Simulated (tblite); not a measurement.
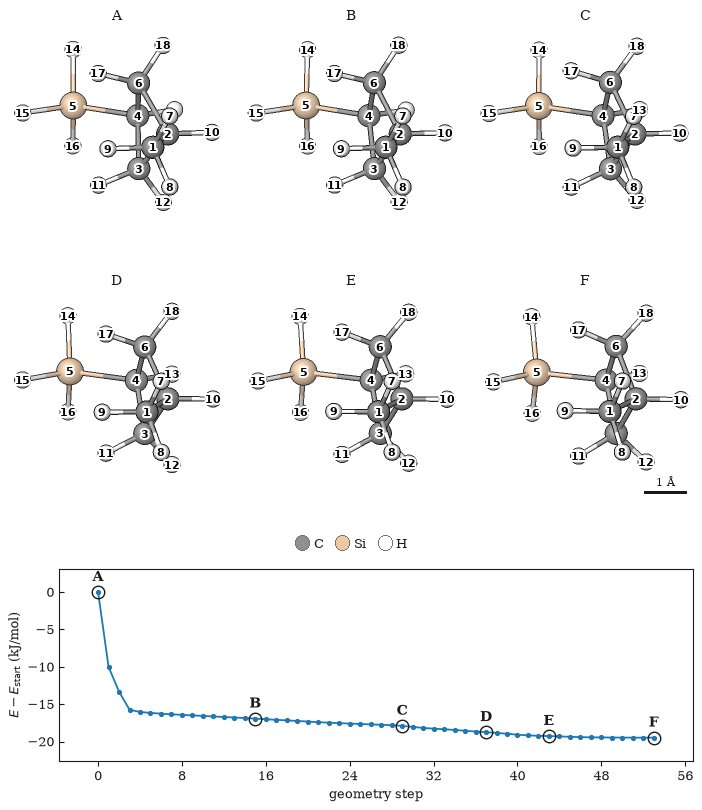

Frames of a relaxation of C₅H₁₂Si, marked on the history of the run. The picture is a ball-and-stick view, seen from a free direction.

Method: GFN2-xTB geometry optimisation, gas phase in tblite 0.8.0. 

**Describe the path.**

The energy falls by 19.5 kJ/mol in 53 geometry steps. The largest move after the best rigid fit is that of H9, 0.42 Å. Largest moves by element: H 0.42 Å, C 0.28 Å, Si 0.23 Å. Among the contacts that change: C4–Si5 1.918 → 1.896 Å, C2–C6 1.555 → 1.538 Å, Si5–H14 1.479 → 1.465 Å, C1–C2 1.532 → 1.518 Å. Among the angles between lasting bonds that change: C3–C4–H13 113.8° → 110.4°, C4–C6–H17 116.5° → 113.5°, C3–C2–C6 86.8° → 89.6°. Cost: 0.32 s on 1 thread of Arm Neoverse V1, with other jobs on the host. From step 0 to 15: C4 moves most (0.07 Å), energy −16.9 kJ/mol. From step 15 to 29: H18 moves most (0.11 Å), energy −0.97 kJ/mol. From step 29 to 37: H15 moves most (0.14 Å), energy −0.85 kJ/mol. From step 37 to 43: H15 moves most (0.12 Å), energy −0.52 kJ/mol. From step 43 to 53: H15 moves most (0.11 Å), energy −0.21 kJ/mol.
